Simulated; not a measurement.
# AlBSb2: from a guess to a relaxed structure, part 2 of 3

The task: take a trial cell of AlBSb2 to zero force and stress.

DFT PBE, scalar-relativistic, plane waves, PAW. Earlier steps stand in the parts before.

### Step 3. A loose first relaxation

The input, input.yaml:

```yaml
crystal:
  lattice:
    - [3.89439815, 0.0, 0.0]
    - [0.0, 3.89439815, 0.0]
    - [0.0, 0.0, 5.50751067]
  atoms:
    - { symbol: Al, position: [0.0, 0.0, 0.5] }
    - { symbol: B, position: [0.5, 0.5, 0.0] }
    - { symbol: Sb, position: [0.5, 0.0, 0.75] }
    - { symbol: Sb, position: [0.0, 0.5, 0.25] }
basis:
  ecutwfc: 420
kpoints:
  mp_grid: { grid: [4, 4, 4] }
hamiltonian:
  xc: pbe
scf:
  occupations: { method: gaussian, width: 0.1 }
  lower_state_search: "off"
output:
  forces: true
  stress: true
  eigenvalues: true
relax:
  adjacent_minimum: "off"
  f_tol: 0.04
  max_steps: 70
  cell: { stress_tol: 0.4 }
```

Launch:

```console
dft run input.yaml --threads 1 --pin off --max-ram 2560MiB --backend cpu --events-out ev --progress --plain --runs-dir out
```

Log:

```text
Warning: RAYON_NUM_THREADS=1 ignored (pool sized by the plan → 1); use --threads N
Engine: dft, x86_64-unknown-linux-gnu
Pseudopotentials: kind: paw
Pseudopotential: Al, paw, valence charge 3, recommended cutoff 420 eV (normal), Al.paw
Pseudopotential: B, paw, valence charge 3, recommended cutoff 420 eV (normal), B.paw
Pseudopotential: Sb, paw, valence charge 15, recommended cutoff 420 eV (normal), Sb.paw
Functional definition: PBE
  parameter kappa = 0.804
  parameter beta = 0.06672455060314922
  exchange = pbe_x(kappa = kappa, mu = beta*pi^2/3)
  correlation = pbe_c(beta = beta)
Crystal: 4 atoms, lattice volume = 83.529 Å³
Basis set: ecut = 420 eV, 1659 PW (Γ), exchange–correlation on 54×54×80 points (8 copies of the dense FFT grid, shifted against one another)
Bands: 22, of which v1, the nominal top of the filled ones, is band 18 counted from 1 (17 counted from 0)
Symmetry: 8 space group operations
Space group: P-4m2 (ITA 115), of the structure as read, at distance tolerance 4.4e-5 Å
k-points: 18 of 64 (time reversal used)
Non-local potential: Al, projectors of the file, l = 0: 2, l = 1: 2, l = 2: 1
Non-local potential: B, projectors of the file, l = 0: 2, l = 1: 2, l = 2: 1
Non-local potential: Sb, projectors of the file, l = 0: 2, l = 1: 2, l = 2: 2, l = 3: 2
PAW form: soft (Blöchl's): semilocal exchange-correlation on the pseudo side does not see the compensation charge
PAW one-centre angular grid: Al, 110 points (default); XC on 64 Gauss nodes
PAW one-centre angular grid: B, 110 points (default); XC on 64 Gauss nodes
PAW one-centre angular grid: Sb, 590 points (default); XC on 64 Gauss nodes
Initial density: superposition of atomic densities (neutral atoms: chi_scale 0, normalization atom), corrected by the library's trained network
Initial wavefunctions: pseudopotential atomic-orbital guess
Functional: x = pbe(κ = 0.804, μ = 0.2195149727645171), c = pbe(β = 0.06672455060314922)
SCF iter   1: F=—  HF=-13659.864567 eV  |F-HF|=—  |Δ(HF+E_count)|=         —  Δρ=2.27e-3  dr2=1.05e-2  ethr=1.77e-3  ⟨swp⟩=6.2  Hψ=2012  notcnv=0
preconditioner: auto → Resta (q_TF=auto, 2.371 Å⁻¹)  ε∞=4.9  [insulator: Δε(μ)=0.401 eV  Ē_g=8.275 eV  σ=0.100 eV  W_gap=0.51  n_scr=20 (ndim 8)  ℏωp=16.3 eV  f_vac=0.004  D(μ)=0.37/eV (n_scr^D=0)  ε∞_Penn≈4.9]
SCF iter   2: F=—  HF=-13659.861373 eV  |F-HF|=—  |Δ(HF+E_count)|=   3.19e-3  Δρ=1.22e-3  dr2=2.63e-3  ethr=2.93e-5  ⟨swp⟩=2.2  Hψ=842  notcnv=0
SCF iter   3: F=—  HF=-13659.860985 eV  |F-HF|=—  |Δ(HF+E_count)|=   3.88e-4  Δρ=4.50e-4  dr2=3.08e-4  ethr=7.32e-6  ⟨swp⟩=2.6  Hψ=653  notcnv=0
SCF iter   4: F=—  HF=-13659.860978 eV  |F-HF|=—  |Δ(HF+E_count)|=   7.04e-6  Δρ=1.84e-4  dr2=3.88e-5  ethr=8.55e-7  ⟨swp⟩=2.0  Hψ=511  notcnv=0
SCF iter   5: F=—  HF=-13659.861003 eV  |F-HF|=—  |Δ(HF+E_count)|=   2.49e-5  Δρ=4.34e-5  dr2=2.21e-6  ethr=1.08e-7  ⟨swp⟩=2.1  Hψ=714  notcnv=0
SCF iter   6: F=—  HF=-13659.861005 eV  |F-HF|=—  |Δ(HF+E_count)|=   2.38e-6  Δρ=1.38e-5  dr2=1.82e-7  ethr=6.13e-9  ⟨swp⟩=2.1  Hψ=545  notcnv=0
SCF iter   7: F=-13659.861005 eV  HF=-13659.861005 eV  |F-HF|=1.09e-9  |Δ(HF+E_count)|=   4.85e-8  Δρ=4.22e-6  dr2=1.24e-8  ethr=2.78e-10  ⟨swp⟩=6.0  Hψ=1637  notcnv=0
SCF 1 converged in 7 iterations: F = -13659.861005 eV  dr2 = 1.24e-8
relax step   1: F+E_penalty+E_count = -13659.86100540 eV  Δ(F+E_penalty+E_count) = +0.000e0 eV  max|allowed force component| = 3.932e0 eV/Å  Δτ_max = 0.0000 Å  P = +15.972 GPa  Ω = 83.529 Å³  (7 SCF iters, dr2 threshold 1.00e-7 eV, accepted)
Crystal: 4 atoms, lattice volume = 89.566 Å³
Basis set: ecut = 420 eV, 1755 PW (Γ), exchange–correlation on 54×54×80 points (8 copies of the dense FFT grid, shifted against one another)
Initial density: handed on by an earlier stage of this run
Initial wavefunctions: those handed on with the density
iter 1 solved again at ethr=3.13e-4 eV; its pass at ethr=3.10e-3 eV (dr2=1.13e-1 eV) is discarded
SCF iter   1: F=—  HF=-13661.042368 eV  |F-HF|=—  |Δ(HF+E_count)|=         —  Δρ=1.30e-2  dr2=1.15e-1  ethr=3.13e-4  ⟨swp⟩=1.0  Hψ=2568  notcnv=0
preconditioner: auto → Resta (q_TF=auto, 2.344 Å⁻¹)  ε∞=4.8  [insulator: Δε(μ)=0.224 eV  Ē_g=8.024 eV  σ=0.100 eV  W_gap=0.61  n_scr=20 (ndim 8)  ℏωp=15.7 eV  f_vac=0.014  D(μ)=0.51/eV (n_scr^D=0)  ε∞_Penn≈4.8]
SCF iter   2: F=—  HF=-13661.019121 eV  |F-HF|=—  |Δ(HF+E_count)|=   2.32e-2  Δρ=6.17e-3  dr2=2.26e-2  ethr=3.13e-4  ⟨swp⟩=2.3  Hψ=617  notcnv=0
SCF iter   3: F=—  HF=-13661.018378 eV  |F-HF|=—  |Δ(HF+E_count)|=   7.43e-4  Δρ=1.49e-3  dr2=1.94e-3  ethr=6.28e-5  ⟨swp⟩=2.1  Hψ=471  notcnv=0
SCF iter   4: F=—  HF=-13661.019063 eV  |F-HF|=—  |Δ(HF+E_count)|=   6.84e-4  Δρ=2.95e-4  dr2=1.47e-4  ethr=5.39e-6  ⟨swp⟩=2.0  Hψ=514  notcnv=0
SCF iter   5: F=—  HF=-13661.019175 eV  |F-HF|=—  |Δ(HF+E_count)|=   1.13e-4  Δρ=1.19e-4  dr2=1.90e-5  ethr=4.09e-7  ⟨swp⟩=2.0  Hψ=535  notcnv=0
SCF iter   6: F=—  HF=-13661.019188 eV  |F-HF|=—  |Δ(HF+E_count)|=   1.23e-5  Δρ=3.54e-5  dr2=1.39e-6  ethr=5.28e-8  ⟨swp⟩=2.9  Hψ=719  notcnv=0
SCF iter   7: F=-13661.019188 eV  HF=-13661.019188 eV  |F-HF|=6.63e-8  |Δ(HF+E_count)|=   8.51e-7  Δρ=7.76e-6  dr2=7.26e-8  ethr=1.11e-9  ⟨swp⟩=7.3  Hψ=1867  notcnv=0
SCF 2 converged in 7 iterations: F = -13661.019188 eV  dr2 = 7.26e-8
relax step   2: F+E_penalty+E_count = -13661.01918847 eV  Δ(F+E_penalty+E_count) = -1.158e0 eV  max|allowed force component| = 1.778e-1 eV/Å  Δτ_max = 0.1951 Å  P = +5.612 GPa  Ω = 89.566 Å³  energy of the carried Pulay correction = -2.320e-3 eV  (7 SCF iters, dr2 threshold 4.00e-7 eV, accepted)
Crystal: 4 atoms, lattice volume = 94.156 Å³
Basis set: ecut = 420 eV, 1835 PW (Γ), exchange–correlation on 54×54×80 points (8 copies of the dense FFT grid, shifted against one another)
iter 1 solved again at ethr=5.10e-5 eV; its pass at ethr=3.10e-3 eV (dr2=1.84e-2 eV) is discarded
SCF iter   1: F=—  HF=-13661.138382 eV  |F-HF|=—  |Δ(HF+E_count)|=         —  Δρ=3.66e-3  dr2=1.90e-2  ethr=5.10e-5  ⟨swp⟩=1.6  Hψ=2645  notcnv=0
preconditioner: auto → LDOS  [metal: Δε(μ)=0.107 eV  Ē_g=7.782 eV  σ=0.100 eV  W_gap=0.46  n_scr=20 (ndim 8)  ℏωp=15.3 eV  f_vac=0.013  D(μ)=0.62/eV (n_scr^D=2)  β→1.0]
SCF iter   2: F=—  HF=-13661.137074 eV  |F-HF|=—  |Δ(HF+E_count)|=   1.31e-3  Δρ=2.02e-3  dr2=7.76e-3  ethr=5.10e-5  ⟨swp⟩=3.0  Hψ=823  notcnv=0
preconditioner: auto → Kerker (q_TF=auto, 2.324 Å⁻¹)  [metal: Δε(μ)=0.085 eV  Ē_g=7.769 eV  σ=0.100 eV  W_gap=0.40  n_scr=20 (ndim 8)  ℏωp=15.3 eV  f_vac=0.007  D(μ)=0.68/eV (n_scr^D=2)  β→0.5]
SCF iter   3: F=—  HF=-13661.134604 eV  |F-HF|=—  |Δ(HF+E_count)|=   2.47e-3  Δρ=5.87e-4  dr2=5.19e-4  ethr=2.16e-5  ⟨swp⟩=2.1  Hψ=542  notcnv=0
SCF iter   4: F=—  HF=-13661.134680 eV  |F-HF|=—  |Δ(HF+E_count)|=   7.64e-5  Δρ=1.29e-4  dr2=4.28e-5  ethr=1.44e-6  ⟨swp⟩=2.2  Hψ=502  notcnv=0
SCF iter   5: F=—  HF=-13661.134697 eV  |F-HF|=—  |Δ(HF+E_count)|=   1.67e-5  Δρ=5.94e-5  dr2=5.90e-6  ethr=1.19e-7  ⟨swp⟩=2.0  Hψ=538  notcnv=0
SCF iter   6: F=—  HF=-13661.134702 eV  |F-HF|=—  |Δ(HF+E_count)|=   5.63e-6  Δρ=1.70e-5  dr2=8.00e-7  ethr=1.64e-8  ⟨swp⟩=2.1  Hψ=552  notcnv=0
SCF iter   7: F=-13661.134703 eV  HF=-13661.134703 eV  |F-HF|=1.03e-8  |Δ(HF+E_count)|=   1.79e-7  Δρ=5.57e-6  dr2=5.89e-8  ethr=1.11e-9  ⟨swp⟩=6.8  Hψ=1749  notcnv=0
SCF 3 converged in 7 iterations: F = -13661.134703 eV  dr2 = 5.89e-8
relax step   3: F+E_penalty+E_count = -13661.13470253 eV  Δ(F+E_penalty+E_count) = -1.155e-1 eV  max|allowed force component| = 1.922e-2 eV/Å  Δτ_max = 0.0103 Å  P = +1.395 GPa  Ω = 94.156 Å³  energy of the carried Pulay correction = -3.979e-3 eV  (7 SCF iters, dr2 threshold 4.00e-7 eV, accepted)
Crystal: 4 atoms, lattice volume = 95.879 Å³
Basis set: ecut = 420 eV, 1875 PW (Γ), exchange–correlation on 54×54×80 points (8 copies of the dense FFT grid, shifted against one another)
iter 1 solved again at ethr=1.16e-5 eV; its pass at ethr=3.10e-3 eV (dr2=4.18e-3 eV) is discarded
SCF iter   1: F=—  HF=-13661.144803 eV  |F-HF|=—  |Δ(HF+E_count)|=         —  Δρ=1.60e-3  dr2=4.24e-3  ethr=1.16e-5  ⟨swp⟩=1.4  Hψ=2507  notcnv=0
preconditioner: auto → Kerker (q_TF=auto, 2.317 Å⁻¹)  [metal: Δε(μ)=0.098 eV  Ē_g=7.704 eV  σ=0.100 eV  W_gap=0.44  n_scr=20 (ndim 8)  ℏωp=15.2 eV  f_vac=0.010  D(μ)=0.65/eV (n_scr^D=2)]
SCF iter   2: F=—  HF=-13661.143915 eV  |F-HF|=—  |Δ(HF+E_count)|=   8.88e-4  Δρ=7.38e-4  dr2=8.60e-4  ethr=1.16e-5  ⟨swp⟩=1.9  Hψ=447  notcnv=0
SCF iter   3: F=—  HF=-13661.143786 eV  |F-HF|=—  |Δ(HF+E_count)|=   1.30e-4  Δρ=2.36e-4  dr2=1.02e-4  ethr=2.39e-6  ⟨swp⟩=2.0  Hψ=491  notcnv=0
SCF iter   4: F=—  HF=-13661.143805 eV  |F-HF|=—  |Δ(HF+E_count)|=   1.93e-5  Δρ=5.75e-5  dr2=5.36e-6  ethr=2.84e-7  ⟨swp⟩=2.0  Hψ=537  notcnv=0
SCF iter   5: F=—  HF=-13661.143810 eV  |F-HF|=—  |Δ(HF+E_count)|=   5.48e-6  Δρ=2.13e-5  dr2=5.09e-7  ethr=1.49e-8  ⟨swp⟩=2.1  Hψ=552  notcnv=0
SCF iter   6: F=-13661.143811 eV  HF=-13661.143811 eV  |F-HF|=3.76e-8  |Δ(HF+E_count)|=   8.14e-7  Δρ=4.98e-6  dr2=3.30e-8  ethr=1.11e-9  ⟨swp⟩=6.3  Hψ=1693  notcnv=0
SCF 4 converged in 6 iterations: F = -13661.143811 eV  dr2 = 3.30e-8
relax step   4: F+E_penalty+E_count = -13661.14381115 eV  Δ(F+E_penalty+E_count) = -9.109e-3 eV  max|allowed force component| = 4.218e-2 eV/Å  Δτ_max = 0.0056 Å  P = +0.187 GPa  Ω = 95.879 Å³  energy of the carried Pulay correction = -4.581e-3 eV  (6 SCF iters, dr2 threshold 4.00e-7 eV, accepted)
Crystal: 4 atoms, lattice volume = 96.136 Å³
iter 1 solved again at ethr=1.27e-7 eV; its pass at ethr=3.10e-3 eV (dr2=4.57e-5 eV) is discarded
SCF iter   1: F=—  HF=-13661.144037 eV  |F-HF|=—  |Δ(HF+E_count)|=         —  Δρ=2.17e-4  dr2=5.54e-5  ethr=1.27e-7  ⟨swp⟩=3.2  Hψ=2411  notcnv=0
preconditioner: auto → Kerker (q_TF=auto, 2.316 Å⁻¹)  [metal: Δε(μ)=0.055 eV  Ē_g=7.692 eV  σ=0.100 eV  W_gap=0.28  n_scr=20 (ndim 8)  ℏωp=15.1 eV  f_vac=0.008  D(μ)=0.66/eV (n_scr^D=2)]
SCF iter   2: F=—  HF=-13661.144014 eV  |F-HF|=—  |Δ(HF+E_count)|=   2.26e-5  Δρ=1.17e-4  dr2=1.78e-5  ethr=1.27e-7  ⟨swp⟩=2.2  Hψ=482  notcnv=0
SCF iter   3: F=—  HF=-13661.144012 eV  |F-HF|=—  |Δ(HF+E_count)|=   1.76e-6  Δρ=3.14e-5  dr2=1.98e-6  ethr=4.94e-8  ⟨swp⟩=2.0  Hψ=476  notcnv=0
SCF iter   4: F=—  HF=-13661.144013 eV  |F-HF|=—  |Δ(HF+E_count)|=   5.54e-7  Δρ=1.12e-5  dr2=2.40e-7  ethr=5.49e-9  ⟨swp⟩=2.1  Hψ=517  notcnv=0
SCF iter   5: F=-13661.144013 eV  HF=-13661.144013 eV  |F-HF|=1.34e-8  |Δ(HF+E_count)|=   1.91e-7  Δρ=3.28e-6  dr2=1.40e-8  ethr=3.09e-10  ⟨swp⟩=5.9  Hψ=1660  notcnv=0
SCF 5 converged in 5 iterations: F = -13661.144013 eV  dr2 = 1.40e-8
relax step   5: F+E_penalty+E_count = -13661.14401298 eV  Δ(F+E_penalty+E_count) = -2.018e-4 eV  max|allowed force component| = 5.495e-3 eV/Å  Δτ_max = 0.0023 Å  P = +0.006 GPa  Ω = 96.136 Å³  energy of the carried Pulay correction = -4.669e-3 eV  (5 SCF iters, dr2 threshold 1.11e-7 eV, accepted)
Basis set: ecut = 420 eV, 1875 PW (Γ), exchange–correlation on 60×60×80 points (8 copies of the dense FFT grid, shifted against one another)
Initial wavefunctions: pseudopotential atomic-orbital guess (no wavefunctions were taken with the density)
iter 1 solved again at ethr=6.01e-7 eV; its pass at ethr=3.10e-3 eV (dr2=2.16e-4 eV) is discarded
SCF iter   1: F=—  HF=-13661.150737 eV  |F-HF|=—  |Δ(HF+E_count)|=         —  Δρ=1.62e-4  dr2=3.60e-6  ethr=6.01e-7  ⟨swp⟩=2.9  Hψ=2929  notcnv=0
preconditioner: auto → Kerker (q_TF=auto, 2.316 Å⁻¹)  [metal: Δε(μ)=0.055 eV  Ē_g=7.692 eV  σ=0.100 eV  W_gap=0.28  n_scr=20 (ndim 8)  ℏωp=15.1 eV  f_vac=0.009  D(μ)=0.66/eV (n_scr^D=2)]
SCF iter   2: F=—  HF=-13661.150795 eV  |F-HF|=—  |Δ(HF+E_count)|=   5.77e-5  Δρ=8.69e-5  dr2=8.47e-7  ethr=1.00e-8  ⟨swp⟩=2.0  Hψ=542  notcnv=0
SCF iter   3: F=—  HF=-13661.150807 eV  |F-HF|=—  |Δ(HF+E_count)|=   1.23e-5  Δρ=1.19e-5  dr2=3.21e-8  ethr=2.35e-9  ⟨swp⟩=2.0  Hψ=542  notcnv=0
SCF iter   4: F=-13661.150807 eV  HF=-13661.150807 eV  |F-HF|=4.09e-10  |Δ(HF+E_count)|=   1.96e-7  Δρ=1.06e-6  dr2=8.10e-10  ethr=7.11e-12  ⟨swp⟩=4.4  Hψ=1808  notcnv=0
SCF 6 converged in 4 iterations: F = -13661.150807 eV  dr2 = 8.10e-10
relax step   6: F+E_penalty+E_count = -13661.15080736 eV  Δ(F+E_penalty+E_count) = -6.794e-3 eV  max|allowed force component| = 5.753e-3 eV/Å  Δτ_max = 0.0000 Å  P = +0.065 GPa  Ω = 96.136 Å³  stress off target by 7.98e-2 GPa  SCF on the basis re-selected at this cell (its energy is not comparable with the rows above)  (4 SCF iters)
basis re-selected at this cell: Δ(F+E_penalty+E_count) = -6.794e-3 eV, ΔP = +0.059 GPa vs the last step (what re-selecting the basis moved, of the pressure what is left beyond the Pulay correction that the steps carried, after the strain that the cell walked since its last selection, with what the two solves' SCF thresholds leave and, on support functions, any second-order correction that the steps lacked; it is no measure of the basis error at this ecutwfc). The dense FFT grid was sized anew with the basis: this SCF ran on 30×30×40 points, the steps before it on 27×27×40, so part of this shift can come from that change (see relax.cell in the input reference). This SCF's stress stands 7.98e-2 GPa from its target on what of the cell is left free (relax.cell.stress_tol is 4.00e-1 GPa) and its largest allowed force component is 5.75e-3 eV/Å (relax.f_tol is 4.00e-2 eV/Å): within both
SCF converged after 4 iterations
Free energy (F): -13661.150807 eV
Harris-Foulkes:  -13661.150807 eV  (|F-HF|=4.09e-10)
Internal energy: -13661.147491 eV  (E = F + TS)
E sigma→0 (E₀):  -13661.149149 eV
Entropy (-TS):   -0.003316 eV (-0.829 meV/atom)
Fermi energy:    8.014909 eV
--- Per-component energies (eV) ---
  E_band       = -376.097309
  E_kinetic    = 480.786667
  E_local      = -3689.247515  (includes V_loc(G=0)·N_el)
  E_nonlocal   = 750.706315
  E_hartree    = 1670.732807
  E_xc         = -346.073570
  E_vxc        = -256.293619  (∫ρ·V_xc dr)
  E_paw        = -9701.322159  (= ΣΔE_a)
  E_vpaw       = -1003.513971  (= ΣTr[D̂ρ^β])
  E_aug_tail   = -0.000007  (compensation charges beyond the density's cutoff)
  E_ewald      = -2826.730028
  E_smearing   = -0.003316  (= −TS)
  E_closure    = 0.000000  (closes the sum)
  Σ components = -13661.150807   (vs F -13661.150807, Δ=0.00e0)
--- Forces (eV/Å), atoms counted from 1 ---
  atom   1  Al     0.00000000     0.00000000    -0.00000000
  atom   2  B      0.00000000     0.00000000    -0.00000000
  atom   3  Sb     0.00000000    -0.00000000     0.00575329
  atom   4  Sb    -0.00000000    -0.00000000    -0.00575329
  max |Σ_I F_I| component: 1.39e-16 eV/Å
--- Stress (GPa, compression-positive) ---
        0.057667      -0.000000      -0.000000
       -0.000000       0.057667      -0.000000
       -0.000000      -0.000000       0.079793
  P = ⅓ Tr σ = 0.0650 GPa (0.650 kbar)
--- Band table (eV; the first three rows and the last of 18) ---
  k-point 0: bands = ["-20.9969", "-20.9969", "-20.9929", "-20.9914", "-20.9751", "-20.9751", "-20.9628", "-20.9600", "-20.9498", "-20.9412", "-4.2158", "-1.3704", "1.0933", "4.7564", "4.7564", "7.7198", "7.9617", "8.0163", "8.0163", "8.6554", "10.2195", "10.4685"]
  k-point 1: bands = ["-20.9961", "-20.9961", "-20.9932", "-20.9911", "-20.9759", "-20.9759", "-20.9627", "-20.9602", "-20.9494", "-20.9415", "-4.0344", "-2.0418", "2.1119", "4.9022", "4.9022", "6.1100", "7.4007", "7.4007", "8.4122", "8.9253", "10.2704", "11.2406"]
  k-point 2: bands = ["-20.9952", "-20.9952", "-20.9933", "-20.9907", "-20.9768", "-20.9768", "-20.9625", "-20.9605", "-20.9490", "-20.9419", "-3.7464", "-2.6575", "3.6713", "4.3979", "5.0946", "5.0946", "6.8877", "6.8877", "8.6810", "8.8085", "10.7889", "11.3252"]
  k-point 17: bands = ["-21.0060", "-20.9877", "-20.9848", "-20.9815", "-20.9815", "-20.9762", "-20.9523", "-20.9523", "-20.9470", "-20.9470", "-1.3393", "-1.3393", "0.3104", "2.4803", "3.8455", "4.0648", "4.2712", "4.2712", "11.2674", "11.3444", "11.3444", "12.1372"]
--- Relaxed structure (5 steps of the walk, 5 accepted, 1 SCFs on fresh bases) ---
  F+E_penalty+E_count = -13661.15080736 eV   max|allowed force component| = 5.753e-3 eV/Å   (the final SCF, on the basis selected at the relaxed cell)
  cell:  # Å, volume = 96.1362 Å³
    - [4.046100622452892, -2.2198272725250247e-33, 5.4708981208729096e-18]
    - [-2.2198272725250247e-33, 4.046100622452892, 3.506683662394605e-33]
    - [7.737018305431999e-18, 4.959199584396106e-33, 5.872374288620083]
  atoms:
    - { symbol: Al, position: [-1.7333369499485123e-33, 1.5701598393141892e-33, 0.4999999999999999] }
    - { symbol: B, position: [0.5, 0.5, -1.0630377464927761e-18] }
    - { symbol: Sb, position: [0.5, -6.058097017826396e-34, 0.7866976250856401] }
    - { symbol: Sb, position: [1.4404666070844156e-18, 0.5, 0.21330237491435963] }
```

Wall time 24 s (1 thread of AMD EPYC 7R43 (Zen 3), shared host); peak memory 0.39 GiB.

The steps of the relaxation:

| step | energy from step 1 (eV/cell) | largest force component (eV/Å) | pressure (GPa) | volume (Å³) |
| --- | --- | --- | --- | --- |
| 1 | 0.0000 | 3.9324 | 15.97 | 83.53 |
| 2 | -1.1582 | 0.1778 | 5.61 | 89.57 |
| 3 | -1.2737 | 0.0192 | 1.40 | 94.16 |
| 4 | -1.2828 | 0.0422 | 0.19 | 95.88 |
| 5 | -1.2830 | 0.0055 | 0.01 | 96.14 |
| 6 | -1.2898 | 0.0058 | 0.07 | 96.14 |

Step 1 is the start. Step 6 repeats the geometry before it on a plane-wave basis chosen anew for that cell, so its energy need not be comparable with the rows above.

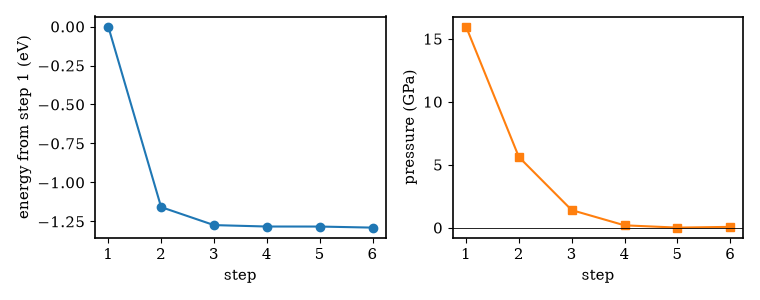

Energy and pressure along the relaxation.

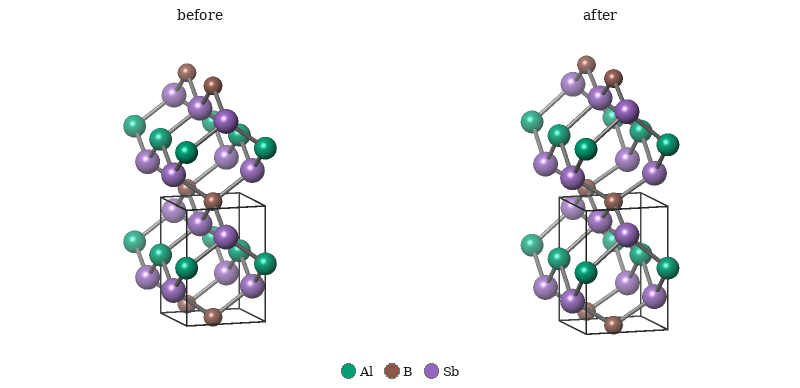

Before and after, at one scale.

|  | before | after | change |
| --- | --- | --- | --- |
| a (Å) | 3.894 | 4.046 | +3.9 % |
| b (Å) | 3.894 | 4.046 | +3.9 % |
| c (Å) | 5.508 | 5.872 | +6.6 % |
| volume (Å³/atom) | 20.88 | 24.03 | +15.1 % |
| shortest distance (Å) | 2.385 | 2.379 | -0.2 % |
| space group (0.01 Å) | P-4m2 | P-4m2 | same |

Forces and stress were held to the start's 8 operations: a distortion of lower symmetry was not tested.

(Part 2 of 3 ends here.)
